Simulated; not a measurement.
# Geometry relaxation of GeH3

GeH3, multiplicity 2, computed with wB97X-V/def2-SVP, UKS.

Figures and captions count atoms from 1; the log counts them from 0 in places.

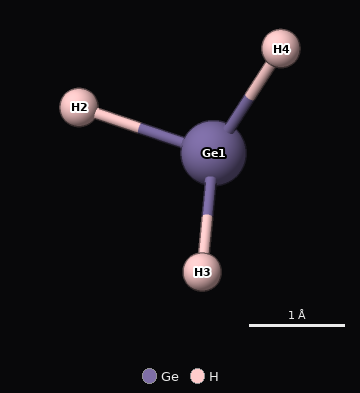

*The starting structure (ball-and-stick view, seen at a tilt; atoms are numbered from 1 in the order of the input). Sticks mark near contacts.*

Bond lengths as drawn: Ge–H 1.54 Å.

## Key numbers

- outcome: converged
- total energy: −2078.288616 hartree
- basis functions: 47
- largest force: 0.001 eV/Å
- ⟨S²⟩: 0.751
- SCF solution under orbital rotations: stable
- dipole moment: 0.01 D
- hardware: 1 thread of Arm Neoverse V2, 24 GiB of memory available, shared host
- wall time: 20 s
- peak memory: 0.16 GiB

## Input
```yaml
basis:
  gaussian: {orbitals: def2-SVP}
crystal:
  periodic: [false, false, false]
  atoms:
    - {symbol: Ge, position_ang: [0.288700, 0.914700, -0.097700]}
    - {symbol: H, position_ang: [0.037100, 1.517100, -1.489000]}
    - {symbol: H, position_ang: [-0.633800, 1.622900, 0.913200]}
    - {symbol: H, position_ang: [1.746900, 1.189100, 0.302700]}
total_charge: 0
magnetization: {spin_polarized: true, initial_magnetization: 1}
hamiltonian: {xc: {name: wB97X-V}}
relax: {}
```

Command:
```bash
dft run in.yaml --threads 1 --pin off --max-ram 3480MiB --events-out events.jsonl --progress --plain --runs-dir runs
```

## The program's output
```
The last accepted step is kept in runs//last_step.txt (removed where the run ends without a failure and the disk answers)
Functional definition: wB97X-V
  name "wB97X-V"
  parameter omega = 0.3/bohr
  parameter cx = 0.167
  parameter cx1 = 0.603
  parameter cx2 = 1.194
  parameter css0 = 0.556
  parameter css1 = -0.257
  parameter cos0 = 1.219
  parameter cos1 = -1.850
  parameter b = 6.0
  parameter c = 0.01
  exchange = spin_sum(e_x_unif_sr(omega)*poly(b97_u_x, 1 - cx, cx1, cx2)) + cx*exact_x_sr(omega) + exact_x_lr(omega)
  correlation = spin_sum(e_c_pw_same_spin*poly(b97_u_same, css0, css1))
      + integral(e_c_pw_opposite_spin*poly(b97_u_opposite, cos0, cos1)) + vv10(b, c)
512 factors; integrals over basis functions are off by at most 1.4e-4 eV
145 factors; integrals over basis functions are off by at most 8.9e-7 eV
mean field evaluation 1: about -56552.8167 eV, gradient 8.8e0 eV
mean field evaluation 2: about -56553.0021 eV, gradient 7.0e0 eV
mean field evaluation 4: about -56553.0966 eV, gradient 1.7e-1 eV
mean field evaluation 8: about -56553.1008 eV, gradient 3.2e-3 eV
mean field -56553.10082212 eV, -2078.2881221445 hartree, gradient 2.1e-5 eV, S^2 0.751068; 0 other end points of the search recorded, 0 dependent functions left out
the calculation of the forces begins
reference -56553.10082144 eV, -2078.2881221193 hartree; 18, 17 occupied and 29, 30 virtual orbitals, 512 factors
relax step   1: F+E_penalty+E_count = -56553.10082212 eV  Δ(F+E_penalty+E_count) = +0.000e0 eV  max|allowed force component| = 3.119e-1 eV/Å  Δτ_max = 0.0000 Å  (24 SCF iters, accepted)
these checks for a lower state are left out or cut short: starts, cluster_reference, orbital_swaps, neighbouring_geometries, increment
512 factors; integrals over basis functions are off by at most 1.6e-4 eV
145 factors; integrals over basis functions are off by at most 9.6e-7 eV
mean field evaluation 16: about -56553.1072 eV, gradient 1.7e-2 eV
mean field -56553.11104274 eV, -2078.2884977454 hartree, gradient 2.6e-5 eV, S^2 0.751171; 0 other end points of the search recorded, 0 dependent functions left out
the calculation of the forces begins
reference -56553.11104209 eV, -2078.2884977213 hartree; 18, 17 occupied and 29, 30 virtual orbitals, 512 factors
relax step   2: F+E_penalty+E_count = -56553.11104274 eV  Δ(F+E_penalty+E_count) = -1.022e-2 eV  max|allowed force component| = 1.203e-1 eV/Å  Δτ_max = 0.0643 Å  (26 SCF iters, accepted)
these checks for a lower state are left out or cut short: starts, cluster_reference, orbital_swaps, neighbouring_geometries, increment
512 factors; integrals over basis functions are off by at most 1.5e-4 eV
145 factors; integrals over basis functions are off by at most 9.3e-7 eV
mean field -56553.11419775 eV, -2078.2886136897 hartree, gradient 1.5e-5 eV, S^2 0.751130; 0 other end points of the search recorded, 0 dependent functions left out
the calculation of the forces begins
reference -56553.11419709 eV, -2078.2886136654 hartree; 18, 17 occupied and 29, 30 virtual orbitals, 512 factors
relax step   3: F+E_penalty+E_count = -56553.11419775 eV  Δ(F+E_penalty+E_count) = -3.155e-3 eV  max|allowed force component| = 2.215e-2 eV/Å  Δτ_max = 0.0186 Å  (27 SCF iters, accepted)
these checks for a lower state are left out or cut short: starts, cluster_reference, orbital_swaps, neighbouring_geometries, increment
512 factors; integrals over basis functions are off by at most 1.5e-4 eV
145 factors; integrals over basis functions are off by at most 9.3e-7 eV
mean field -56553.11423204 eV, -2078.2886149499 hartree, gradient 4.6e-5 eV, S^2 0.751135; 0 other end points of the search recorded, 0 dependent functions left out
the calculation of the forces begins
reference -56553.11423138 eV, -2078.2886149257 hartree; 18, 17 occupied and 29, 30 virtual orbitals, 512 factors
relax step   4: F+E_penalty+E_count = -56553.11423204 eV  Δ(F+E_penalty+E_count) = -3.429e-5 eV  max|allowed force component| = 1.715e-2 eV/Å  Δτ_max = 0.0021 Å  (21 SCF iters, accepted)
these checks for a lower state are left out or cut short: starts, cluster_reference, orbital_swaps, neighbouring_geometries, increment
512 factors; integrals over basis functions are off by at most 1.5e-4 eV
145 factors; integrals over basis functions are off by at most 9.3e-7 eV
mean field evaluation 32: about -56553.1143 eV, gradient 1.6e-5 eV
mean field -56553.11425306 eV, -2078.2886157221 hartree, gradient 1.6e-5 eV, S^2 0.751132; 0 other end points of the search recorded, 0 dependent functions left out
the calculation of the forces begins
reference -56553.11425240 eV, -2078.2886156979 hartree; 18, 17 occupied and 29, 30 virtual orbitals, 512 factors
relax step   5: F+E_penalty+E_count = -56553.11425306 eV  Δ(F+E_penalty+E_count) = -2.101e-5 eV  max|allowed force component| = 5.977e-4 eV/Å  Δτ_max = 0.0011 Å  (20 SCF iters, accepted)
```

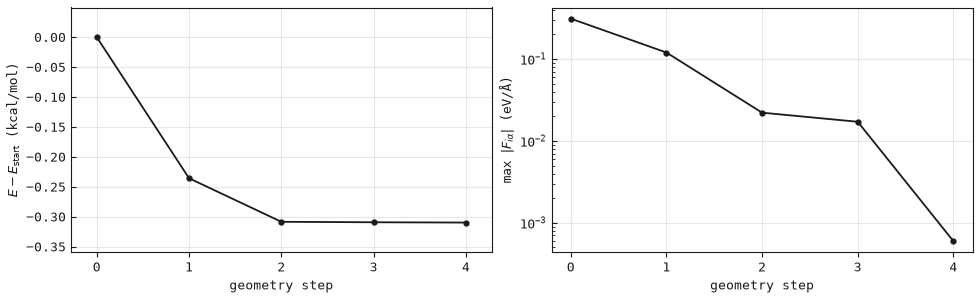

*Progress of the relaxation, step by step (the first geometry is step 0 here and step 1 in the log).*

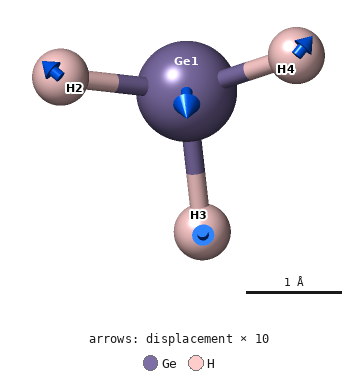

*The starting structure with the displacements as blue arrows, magnified 10 times (ball-and-stick view, seen at a tilt). The two geometries are laid on each other by the best rigid fit.*

Ge1 moves most after the best rigid fit: 0.046 Å. Largest moves by element: Ge 0.046 Å, H 0.028 Å. Among the angles that change: H2–Ge1–H3 108.4° → 110.9°, H2–Ge1–H4 108.7° → 110.9°. After 4 geometry steps the energy has fallen by 0.31 kcal/mol. Largest force component: 0.31 eV/Å at the start, 0.0006 eV/Å at the end. (Atoms are counted from 1 in the order of the input.)

```
512 factors; integrals over basis functions are off by at most 1.5e-4 eV
145 factors; integrals over basis functions are off by at most 9.3e-7 eV
mean field -56553.11425306 eV, -2078.2886157221 hartree, gradient 1.6e-5 eV, S^2 0.751132; 1 other end points of the search recorded, 0 dependent functions left out
the calculation of the forces begins
reference -56553.11425240 eV, -2078.2886156979 hartree; 18, 17 occupied and 29, 30 virtual orbitals, 512 factors
Total energy: -56553.11425240 eV, -2078.2886156979 hartree
Atom 0 at     0.295290     0.960395    -0.095400 Å, force    -0.000306     0.000598     0.000410 eV/Å
Atom 1 at     0.030326     1.503203    -1.511125 Å, force    -0.000047    -0.000108     0.000009 eV/Å
Atom 2 at    -0.652743     1.610027     0.928548 Å, force     0.000394    -0.000377    -0.000444 eV/Å
Atom 3 at     1.766027     1.170174     0.307178 Å, force    -0.000041    -0.000112     0.000024 eV/Å
Dipole moment:    -0.000475    -0.002621    -0.000030 e Å
```

## Trajectory as extended XYZ (Å, eV, eV/Å), 5 frames, from step=1 to step=5
```
4
Properties=species:S:1:pos:R:3:forces:R:3 step=1 energy=-56553.10082
Ge    0.2887    0.9147   -0.0977    0.0026   0.3119   0.0568
H     0.0371    1.5171   -1.4890   -0.0425  -0.0857  -0.1366
H    -0.6338    1.6229    0.9132   -0.0765  -0.1094   0.0514
H     1.7469    1.1891    0.3027    0.1164  -0.1168   0.0284
4
Properties=species:S:1:pos:R:3:forces:R:3 step=2 energy=-56553.11104
Ge    0.2983    0.9782   -0.0950   -0.0144  -0.0542   0.0035
H     0.0270    1.4979   -1.5238    0.0299   0.0131   0.1203
H    -0.6639    1.6058    0.9382    0.0990   0.0003  -0.0937
H     1.7775    1.1620    0.3097   -0.1144   0.0409  -0.0300
4
Properties=species:S:1:pos:R:3:forces:R:3 step=3 energy=-56553.11420
Ge    0.2953    0.9598   -0.0955   -0.0029   0.0221   0.0069
H     0.0301    1.5034   -1.5123    0.0039  -0.0070   0.0195
H    -0.6537    1.6104    0.9295    0.0193  -0.0127  -0.0207
H     1.7672    1.1701    0.3075   -0.0203  -0.0024  -0.0057
4
Properties=species:S:1:pos:R:3:forces:R:3 step=4 energy=-56553.11423
Ge    0.2955    0.9615   -0.0954   -0.0020  -0.0171  -0.0013
H     0.0302    1.5028   -1.5107   -0.0014   0.0060  -0.0115
H    -0.6524    1.6096    0.9281   -0.0089   0.0078   0.0099
H     1.7656    1.1699    0.3072    0.0123   0.0034   0.0029
4
Properties=species:S:1:pos:R:3:forces:R:3 step=5 energy=-56553.11425
Ge    0.2953    0.9604   -0.0954   -0.0003   0.0006   0.0004
H     0.0303    1.5032   -1.5111    0.0000  -0.0001   0.0000
H    -0.6527    1.6100    0.9285    0.0004  -0.0004  -0.0004
H     1.7660    1.1702    0.3072    0.0000  -0.0001   0.0000
```
